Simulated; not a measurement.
```yaml
crystal:
  lattice:
    - [5.85397, 0.00000, 0.00000]
    - [0.00000, 5.85397, 0.00000]
    - [0.00000, 0.00000, 5.85397]
  atoms:
    - { symbol: Li, position: [0.25000, 0.25000, 0.25000] }
    - { symbol: Li, position: [0.75000, 0.75000, 0.75000] }
    - { symbol: Li, position: [0.75000, 0.25000, 0.25000] }
    - { symbol: Li, position: [0.25000, 0.75000, 0.75000] }
    - { symbol: Li, position: [0.25000, 0.25000, 0.75000] }
    - { symbol: Li, position: [0.75000, 0.75000, 0.25000] }
    - { symbol: Li, position: [0.25000, 0.75000, 0.25000] }
    - { symbol: Li, position: [0.75000, 0.25000, 0.75000] }
    - { symbol: Ru, position: [0.00000, 0.00000, 0.00000] }
    - { symbol: Ru, position: [0.50000, 0.50000, 0.50000] }
```

Space group Im-3m; a structure generated by program, which may or may not match a known phase; spin-polarised.

These are results of DFT PBE, scalar-relativistic, plane waves, PAW, not measurements.

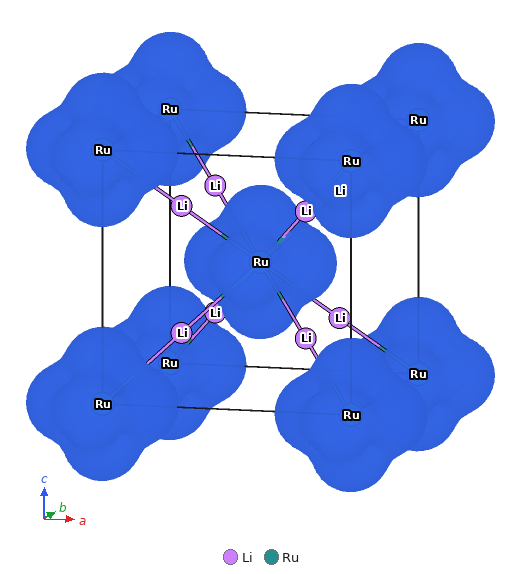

Li4Ru. Isosurface of the spin density at +0.008 e/Å³ (blue), seen slightly off an axis. Sticks mark near contacts.

The density is the valence pseudo-density of a PAW calculation; it isn't the true density close to the nuclei.

> Where is the spin, and how is it ordered?

The largest spin moments sit on Ru: +0.8 μB (×2) in one cell of 10 atoms: parallel main moments, as they must be, since the calculation's own cell holds one magnetic site. The cell of the calculation (5 atoms) carries 0.8 μB of net spin moment.

Cost: the PBE cell relaxation behind this (5 atoms in its input) took 16 s of wall time on one thread of AMD EPYC 9R45 (Zen 5), with a peak memory of 0.53 GiB. Launch command: `dft run input.yaml --threads 1 --pin off --max-ram 2560MiB --backend cpu --events-out ev --progress --plain --runs-dir out`. The host was shared with other jobs. The program was a development build.
